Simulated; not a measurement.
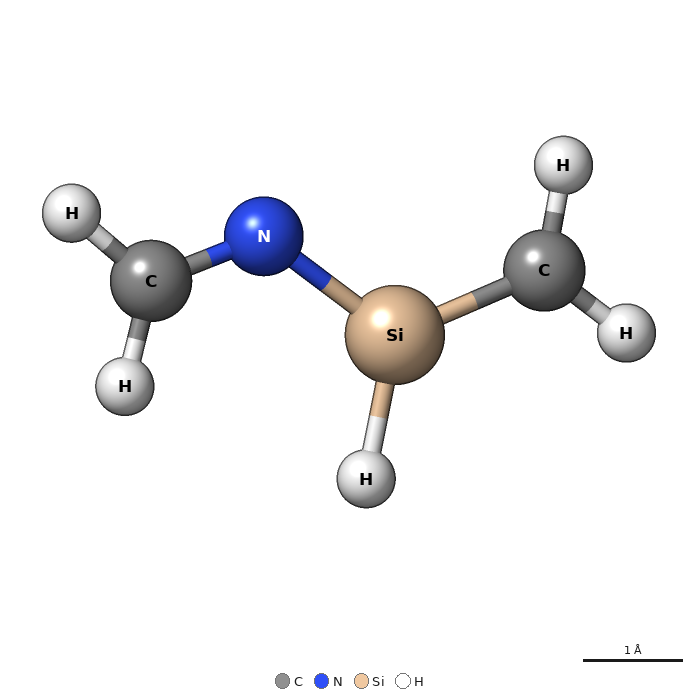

The geometry was computed by an optimisation with PBE0-D4/def2-TZVP. No frequency run is at hand to confirm it as a minimum.

What does the picture show?

It has 9 atoms: 2 carbon, 5 hydrogen, 1 nitrogen and 1 silicon (C₂H₅NSi). The point group is Cs. All atoms lie on one plane. Coordination: 2 C trigonal planar; 1 N bent; 1 Si trigonal planar.

More results for the same structure follow; atom numbers are the same in all pictures, views and colours differ.

## Geometry

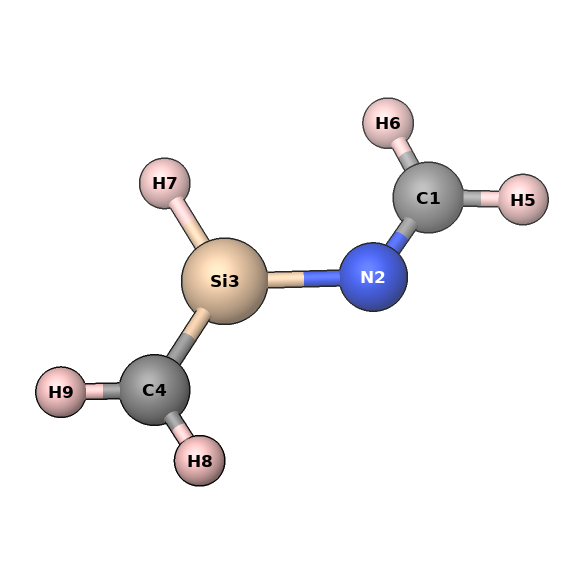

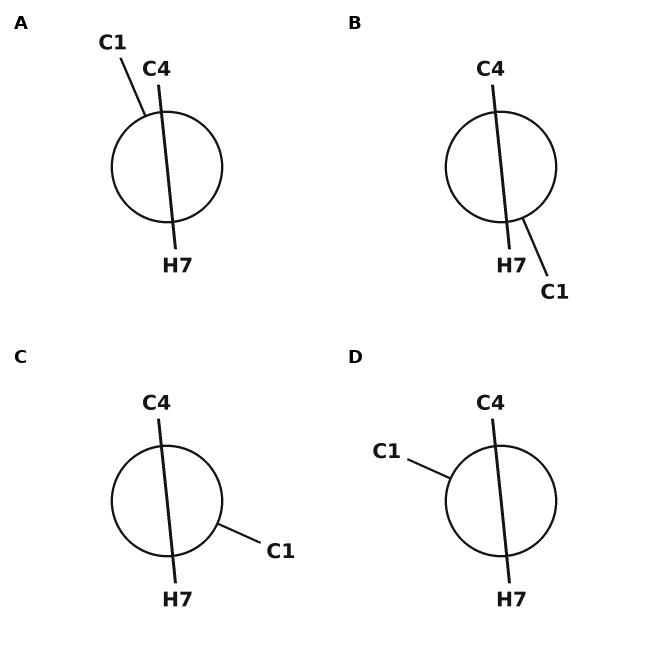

Depth is shown by fading: the farther an atom, the more it takes the colour of the background. Bonds that would overlap in a projection are set slightly apart. No frequency run is at hand to confirm it as a minimum.

> Which Newman projection shows the view along Si3–N2, with Si3 in front?

B. The torsion angle C4–Si3–N2–C1 is 180°, antiperiplanar (anti).

## Dipole moment

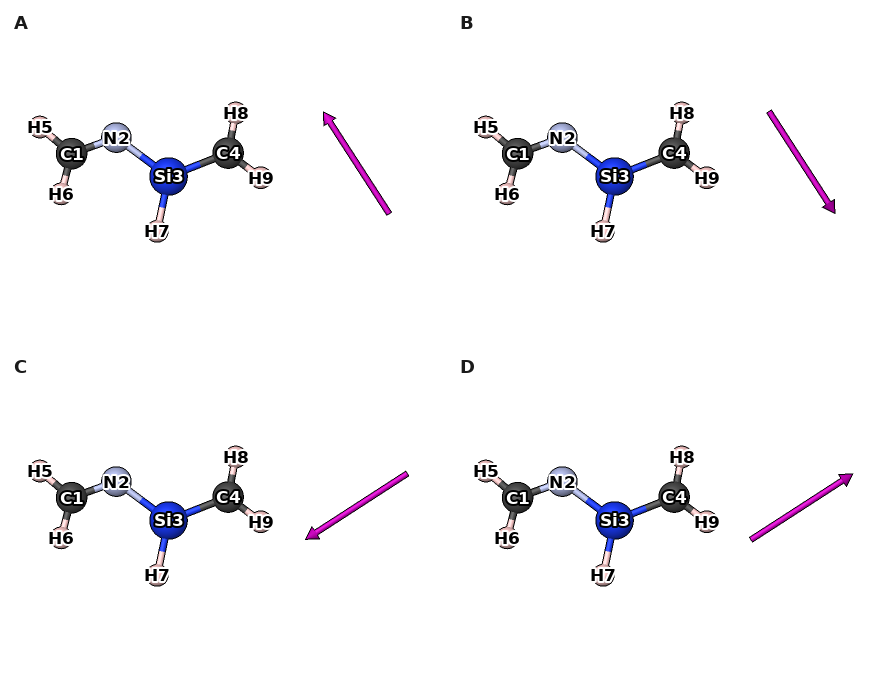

The same molecule four times, each with an arrow. No frequency run is at hand to confirm it as a minimum. Level of theory: RKS PBE0-D4/def2-TZVP.

> Which arrow points along the dipole moment, from the negative to the positive end?

C. The dipole moment is 2.34 D; it points from the side of H8 to the side of H6 (the outermost atoms at the two ends).

## Charges

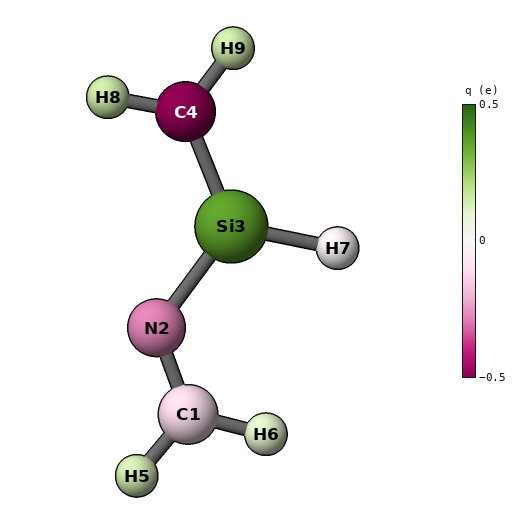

Atoms are coloured by their Mulliken charges. No frequency run is at hand to confirm it as a minimum. Method: RKS PBE0-D4/def2-TZVP.

List the Mulliken charges.

```tsv
atom	value (e)
C1	−0.10
N2	−0.28
Si3	0.36
C4	−0.49
H5	0.13
H6	0.10
H7	−0.02
H8	0.15
H9	0.15
```

## Electronic properties

No frequency run is at hand to confirm it as a minimum. Properties computed with RKS PBE0-D4/def2-TZVPP.

Computed properties:

- HOMO energy (Kohn–Sham orbital): −6.38 eV
- LUMO energy (Kohn–Sham orbital): −1.75 eV
- HOMO–LUMO gap: 4.63 eV
- dispersion correction: −14.4 kJ/mol

Mulliken values depend strongly on the basis set and can even reverse the polarity of a bond.

Wall times with 9 atoms in the input: PBE0-D4/def2-TZVPP, 2.9 s; PBE0-D4/def2-TZVP, 26 s. They ran on 2 threads of Arm Neoverse V1. Launch command: `dft run in.yaml --threads 2 --pin off --events-out ev --progress --plain --max-ram 4352MiB`. This isn't a like-for-like benchmark. The hosts were shared, so the times are rough. The program was a development build.
